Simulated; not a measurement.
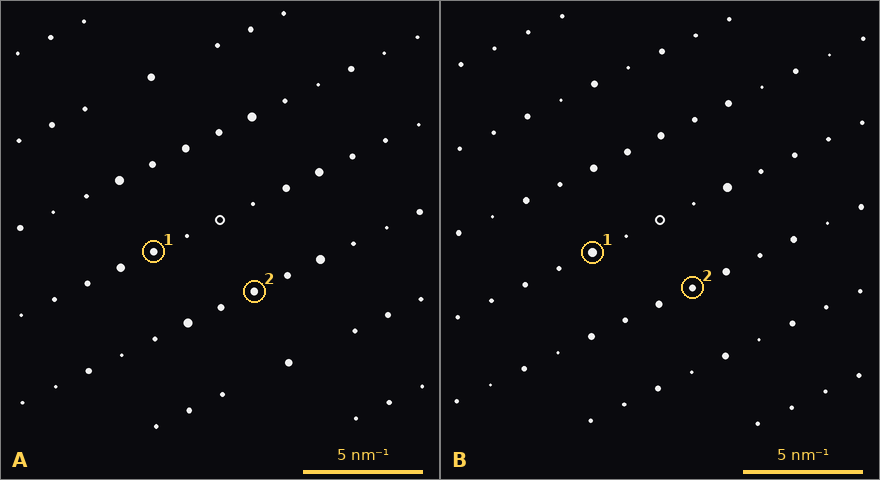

Kinematic electron diffraction patterns (300 kV, B = 0.5 Å², same scale) along [110] of the run's own cell, for the start and the end of one relaxation of SbP2 with the program, DFT r2SCAN, scalar-relativistic, plane waves, PAW. k mesh 10×10×6. The start is a generated model structure, and the relaxation ends in the nearest stationary point of its symmetry, not necessarily the ground state. Spot 1 is 0 0 -2 and spot 2 is -1 1 0 in both.

Start structure:

```yaml
crystal:
  lattice:
    - [4.22799, 0.00000, 0.00000]
    - [0.00000, 4.22799, 0.00000]
    - [0.00000, 0.00000, 6.45108]
  atoms:
    - { symbol: Sb, position: [0.00000, 0.50000, 0.70000] }
    - { symbol: Sb, position: [0.50000, 0.00000, 0.30000] }
    - { symbol: P, position: [0.00000, 0.00000, 0.00000] }
    - { symbol: P, position: [0.50000, 0.50000, 0.00000] }
    - { symbol: P, position: [0.00000, 0.50000, 0.27000] }
    - { symbol: P, position: [0.50000, 0.00000, 0.73000] }
```

Which pattern belongs to the start structure, and which to the relaxed one?

A is the start: its cell gives d(1) = 3.226 Å, d(2) = 2.990 Å and an angle of 90.0°. B is the relaxed structure, with d(1) = 3.169 Å (-1.7 %), d(2) = 3.141 Å (+5.1 %) and 90.0°.

Name reflections whose intensity changes strongly on relaxation.

1 -1 -2 goes from 100 to 9.2 % of the strongest spot; 0 0 3 goes from 68 to 10 % of the strongest spot; 1 -1 -3 goes from 6.5 to 34 % of the strongest spot.

Summarise the relaxation behind the change.

The volume changed by +8.5 % to 20.85 Å³ an atom; with the mean shift removed, the atoms moved by up to 1.17 Å relative to the cell; the space group stayed P4/nmm (No. 129); the free energy fell by 640 meV an atom. Relaxed cell: a = 4.442 Å, b = 4.442 Å, c = 6.338 Å, α = 90.00°, β = 90.00°, γ = 90.00°.

The r2SCAN cell relaxation behind this (6 atoms in its input) took 10 min of wall time on one thread of Arm Neoverse V2, with a peak memory of 0.84 GiB. Command: `dft run input.yaml --threads 1 --pin off --max-ram 2560MiB --backend cpu --events-out ev --progress --plain --runs-dir out`. The host was shared, so the time is rough. The program was a development build.
